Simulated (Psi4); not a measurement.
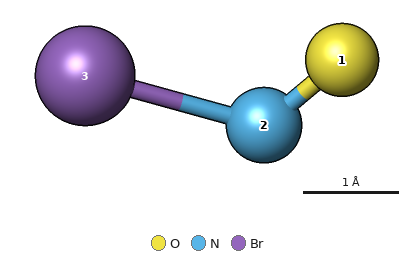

Figure 1. The input geometry (ball-and-stick view, seen at a tilt; atoms are numbered from 1 in the order of the input). Bond lengths as drawn: Br–N 1.98 Å and N–O 1.16 Å.

Single-point calculation of NBrO (charge +1)

System: NBrO (nitrosyl bromide), charge +1, multiplicity 2.
Method: B3LYP/6-31G*, UKS (Psi4 1.11).

The geometry is that of the parent species in another charge or spin state. The geometry comes from this level: GFN2-xTB.

**The input (input.inp)**
```
memory 1600 mb

molecule m {
  1 2
  O      1.77770316    -1.20664682     0.84816578
  N     -0.14127593    -1.09995289    -0.19558665
  Br    -1.63642723     2.30659971    -0.65257912
  units bohr
  symmetry c1
}

set {
  basis                6-31G*
  reference            uks
  puream               true
  scf_type             pk
  dft_radial_points    75
  dft_spherical_points 302
  maxiter              150
}

E, wfn = energy('b3lyp', return_wfn=True)
print_variables()
```

Hardware: 1 thread of AMD EPYC (Zen 4), 64 GiB of memory available, shared host.

Run as:
```bash
psi4 -n 1 input.inp input.out
```

**The program's output**
```
Psi4 1.11 release

   => Loading Basis Set <=

    Name: 6-31G*
    Role: ORBITAL
    Keyword: BASIS

         ---------------------------------------------------------
                                   SCF
                              UKS Reference
                        1 Threads,   1525 MiB Core
         ---------------------------------------------------------

  ==> Geometry <==

    Molecular point group: c1
    Full point group: Cs

    Geometry (in Bohr), charge = 1, multiplicity = 2:

       Center              X                  Y                   Z               Mass
    ------------   -----------------  -----------------  -----------------  -----------------
         O            2.972498672094    -2.570601936793    -0.000000000000    15.994914619570
         N            0.788053787134    -2.463438406335    -0.000000000000    14.003074004430
         BR          -0.742286770719     0.958107723865     0.000000000000    78.918337600000

  Running in c1 symmetry.

  Rotational constants: A =      3.03178  B =      0.13783  C =      0.13184 [cm^-1]
  Rotational constants: A =  90890.49582  B =   4132.04205  C =   3952.36076 [MHz]
  Nuclear repulsion =  145.618835837155189

  Charge       = 1
  Multiplicity = 2
  Electrons    = 49
  Nalpha       = 25
  Nbeta        = 24

  ==> Algorithm <==

  SCF Algorithm Type is PK.
  DIIS enabled.
  MOM disabled.
  Fractional occupation disabled.
  Guess Type is SAD.
  Energy threshold   = 1.00e-06
  Density threshold  = 1.00e-06
  Integral threshold = 1.00e-12

  ==> Primary Basis <==

  Basis Set: 6-31G*
    Blend: 6-31G*
    Number of shells: 24
    Number of basis functions: 60
    Number of Cartesian functions: 65
    Spherical Harmonics?: true
    Max angular momentum: 2

  ==> DFT Potential <==

   => LibXC <=

    Version 7.1.2

   => Composite Functional: B3LYP <=

    B3LYP Hyb-GGA Exchange-Correlation Functional

    Deriv               =              1
    GGA                 =           TRUE
    Meta                =          FALSE

    Exchange Hybrid     =           TRUE
    MP2 Hybrid          =          FALSE

   => Exchange Functionals <=

    0.0800   Slater exchange
    0.7200         Becke 88

   => Exact (HF) Exchange <=

    0.2000               HF

   => Correlation Functionals <=

    0.1900   Vosko, Wilk & Nusair (VWN5_RPA)
    0.8100   Lee, Yang & Parr

   => LibXC Density Thresholds  <==

    XC_HYB_GGA_XC_B3LYP:  1.00E-15

   => Molecular Quadrature <=

    Radial Scheme          =       TREUTLER
    Pruning Scheme         =           NONE
    Nuclear Scheme         =       TREUTLER

    Blocking Scheme        =         OCTREE
    BS radius alpha        =              1
    Pruning alpha          =              1
    Radial Points          =             75
    Spherical Points       =            302
    Total Points           =          64042
    Total Blocks           =            551
    Max Points             =            255
    Max Functions          =             59
    Weights Tolerance      =       1.00E-15

  ==> Integral Setup <==

  Using in-core PK algorithm.
   Calculation information:
      Number of atoms:                   3
      Number of AO shells:              24
      Number of primitives:             73
      Number of atomic orbitals:        65
      Number of basis functions:        60

      Integral cutoff                 1.00e-12
      Number of threads:                 1

  Performing in-core PK
  Using 3350730 doubles for integral storage.
  We computed 40370 shell quartets total.
  Whereas there are 45150 unique shell quartets.

  ==> DiskJK: Disk-Based J/K Matrices <==

    J tasked:                  Yes
    K tasked:                  Yes
    wK tasked:                  No
    Memory [MiB]:             1057
    Schwarz Cutoff:          1E-12

  Cached 100.0% of DFT collocation blocks in 0.085 [GiB].

  Minimum eigenvalue in the overlap matrix is 9.1568801131E-03.
  Reciprocal condition number of the overlap matrix is 2.6484524743E-03.
    Using symmetric orthogonalization.

  ==> Pre-Iterations <==

  SCF Guess: Superposition of Atomic Densities via on-the-fly atomic UHF (no occupation information).

   -------------------------
    Irrep   Nso     Nmo
   -------------------------
     A         60      60
   -------------------------
    Total      60      60
   -------------------------

  ==> Iterations <==

                        Total Energy        Delta E     RMS |[F,P]|

   @UKS iter SAD: -2701.98125075885991   -2.70198e+03   0.00000e+00
   @UKS iter   1: -2703.06209582814472   -1.08085e+00   2.40997e-02 DIIS/ADIIS
   @UKS iter   2: -2700.45405804650227    2.60804e+00   3.87505e-02 DIIS/ADIIS
   @UKS iter   3: -2702.93768787623867   -2.48363e+00   1.47217e-02 DIIS/ADIIS
   @UKS iter   4: -2703.27959050412301   -3.41903e-01   7.99416e-03 DIIS/ADIIS
   @UKS iter   5: -2703.33510942838620   -5.55189e-02   4.98870e-03 DIIS/ADIIS
   @UKS iter   6: -2703.36800653855062   -3.28971e-02   5.81022e-04 DIIS/ADIIS
   @UKS iter   7: -2703.36875882155073   -7.52283e-04   2.25876e-04 DIIS/ADIIS
   @UKS iter   8: -2703.36895156321407   -1.92742e-04   6.71365e-05 DIIS
   @UKS iter   9: -2703.36899705370979   -4.54905e-05   3.37848e-05 DIIS
   @UKS iter  10: -2703.36901469614668   -1.76424e-05   2.70310e-05 DIIS
   @UKS iter  11: -2703.36902447608009   -9.77993e-06   2.55991e-05 DIIS
   @UKS iter  12: -2703.36903010074502   -5.62466e-06   7.72147e-06 DIIS
   @UKS iter  13: -2703.36903105370902   -9.52964e-07   2.52782e-06 DIIS
   @UKS iter  14: -2703.36903121746127   -1.63752e-07   1.58199e-06 DIIS
   @UKS iter  15: -2703.36903126713287   -4.96716e-08   6.04957e-07 DIIS
  Energy and wave function converged.

  ==> Post-Iterations <==

   Electrons on quadrature grid:
      Nalpha   =   24.9999983615 ; deviation = -1.638e-06
      Nbeta    =   23.9999984515 ; deviation = -1.548e-06
      Ntotal   =   48.9999968131 ; deviation = -3.187e-06

   @Spin Contamination Metric:   1.954073650E-02
   @S^2 Expected:                7.500000000E-01
   @S^2 Observed:                7.695407365E-01
   @S   Expected:                5.000000000E-01
   @S   Observed:                5.000000000E-01

    Orbital Energies [Eh]
    ---------------------

    Alpha Occupied:

       1A   -483.157118     2A    -62.850657     3A    -56.672996
       4A    -56.665782     5A    -56.665350     6A    -19.639124
       7A    -14.874914     8A     -9.047049     9A     -6.883869
      10A     -6.861228    11A     -6.860006    12A     -2.975567
      13A     -2.969920    14A     -2.969036    15A     -2.951806
      16A     -2.951793    17A     -1.590863    18A     -1.135207
      19A     -0.996323    20A     -0.865981    21A     -0.840490
      22A     -0.840025    23A     -0.614948    24A     -0.601223
      25A     -0.598540

    Alpha Virtual:

      26A     -0.437549    27A     -0.381904    28A     -0.022664
      29A     -0.013938    30A      0.050808    31A      0.083558
      32A      0.086218    33A      0.213044    34A      0.243167
      35A      0.295472    36A      0.297856    37A      0.352478
      38A      0.421840    39A      0.449488    40A      0.453017
      41A      0.562216    42A      0.625629    43A      0.669619
      44A      0.819588    45A      1.158861    46A      1.166352
      47A      1.183096    48A      1.234923    49A      1.371349
      50A      1.604641    51A      1.702318    52A      2.076004
      53A      2.239714    54A      2.250350    55A      2.512129
      56A      4.383353    57A      4.387915    58A      4.415125
      59A      4.436379    60A      4.602816

    Beta Occupied:

       1A   -483.155651     2A    -62.849825     3A    -56.669852
       4A    -56.665199     5A    -56.664570     6A    -19.629873
       7A    -14.869460     8A     -9.044733     9A     -6.877812
      10A     -6.860256    11A     -6.858626    12A     -2.971137
      13A     -2.966542    14A     -2.965390    15A     -2.951060
      16A     -2.951035    17A     -1.576800    18A     -1.113912
      19A     -0.971634    20A     -0.837172    21A     -0.832563
      22A     -0.806246    23A     -0.593560    24A     -0.583611

    Beta Virtual:

      25A     -0.501412    26A     -0.427010    27A     -0.350261
      28A     -0.015242    29A     -0.002355    30A      0.064510
      31A      0.085821    32A      0.090855    33A      0.228650
      34A      0.261825    35A      0.304907    36A      0.307065
      37A      0.373191    38A      0.435438    39A      0.456267
      40A      0.471217    41A      0.570885    42A      0.631463
      43A      0.691967    44A      0.823636    45A      1.175333
      46A      1.178713    47A      1.189491    48A      1.248827
      49A      1.387455    50A      1.623534    51A      1.718358
      52A      2.087657    53A      2.245870    54A      2.270958
      55A      2.520323    56A      4.387729    57A      4.391089
      58A      4.420348    59A      4.445177    60A      4.611219

    Final Occupation by Irrep:
              A
    DOCC [    24 ]
    SOCC [     1 ]
    NA   [    25 ]
    NB   [    24 ]

  @UKS Final Energy: -2703.36903126713287

   => Energetics <=

    Nuclear Repulsion Energy =            145.6188358371551885
    One-Electron Energy =               -4032.4301503361793948
    Two-Electron Energy =                1268.9699779105972084
    DFT Exchange-Correlation Energy =     -85.5276946787059700
    Empirical Dispersion Energy =           0.0000000000000000
    VV10 Nonlocal Energy =                  0.0000000000000000
    Total Energy =                      -2703.3690312671328684

  UHF NO Occupations:
  HONO-2 :   23  A 1.9996406
  HONO-1 :   24  A 1.9909506
  HONO-0 :   25  A 1.0000000
  LUNO+0 :   26  A 0.0090494
  LUNO+1 :   27  A 0.0003594
  LUNO+2 :   28  A 0.0002276
  LUNO+3 :   29  A 0.0000658

Computation Completed

Properties will be evaluated at   0.000000,   0.000000,   0.000000 [a0]

Properties computed using the SCF density matrix

 Multipole Moments:

 ------------------------------------------------------------------------------------
     Multipole            Electronic (a.u.)      Nuclear  (a.u.)        Total (a.u.)
 ------------------------------------------------------------------------------------

 L = 1.  Multiply by 2.5417464519 to convert [e a0] to [Debye]
 Dipole X            :         -2.7970082            3.3163289            0.5193207
 Dipole Y            :          3.6198969           -4.2751140           -0.6552171
 Dipole Z            :          0.0000000           -0.0000000            0.0000000
 Magnitude           :                                                    0.8360642

 ------------------------------------------------------------------------------------

	total time  =          3 seconds =       0.05 minutes

  Variable Map:
  ----------------------------------------------------------------------------
  "CURRENT ENERGY"              =>   -2703.369031267133
  "CURRENT REFERENCE ENERGY"    =>   -2703.369031267133
  "DD SOLVATION ENERGY"         =>       0.000000000000
  "DFT FUNCTIONAL TOTAL ENERGY" =>   -2703.369031267133
  "DFT TOTAL ENERGY"            =>   -2703.369031267133
  "DFT VV10 ENERGY"             =>       0.000000000000
  "DFT XC ENERGY"               =>     -85.527694678706
  "GRID ELECTRONS ALPHA"        =>      24.999998361507
  "GRID ELECTRONS BETA"         =>      23.999998451546
  "GRID ELECTRONS TOTAL"        =>      48.999996813053
  "NUCLEAR REPULSION ENERGY"    =>     145.618835837155
  "ONE-ELECTRON ENERGY"         =>   -4032.430150336179
  "PCM POLARIZATION ENERGY"     =>       0.000000000000
  "PE ENERGY"                   =>       0.000000000000
  "SCF ITERATION ENERGY"        =>   -2703.369031267133
  "SCF ITERATIONS"              =>      15.000000000000
  "SCF TOTAL ENERGY"            =>   -2703.369031267133
  "TWO-ELECTRON ENERGY"         =>    1268.969977910597
  "XC GRID RADIAL POINTS"       =>      75.000000000000
  "XC GRID SPHERICAL POINTS"    =>     302.000000000000
  "XC GRID TOTAL POINTS"        =>   64042.000000000000

  Array Variable Map:
  ----------------------------------------------------------------------------
  "CURRENT DIPOLE"              =>       0.519320694302 ... 0.000000000024 1 by 3
  "SCF DIPOLE"                  =>       0.519320694302 ... 0.000000000024 1 by 3
  "SCF TOTAL ENERGIES"          =>   -2701.981250758860 ... -2703.369031267133 1 by 16

    Psi4 run time: 0:00:03.28
```

**Summary**

- outcome: converged
- total energy: −2703.369031 hartree
- basis functions: 60
- ⟨S²⟩: 0.770
- wall time: 4.2 s
- peak memory: 0.32 GiB
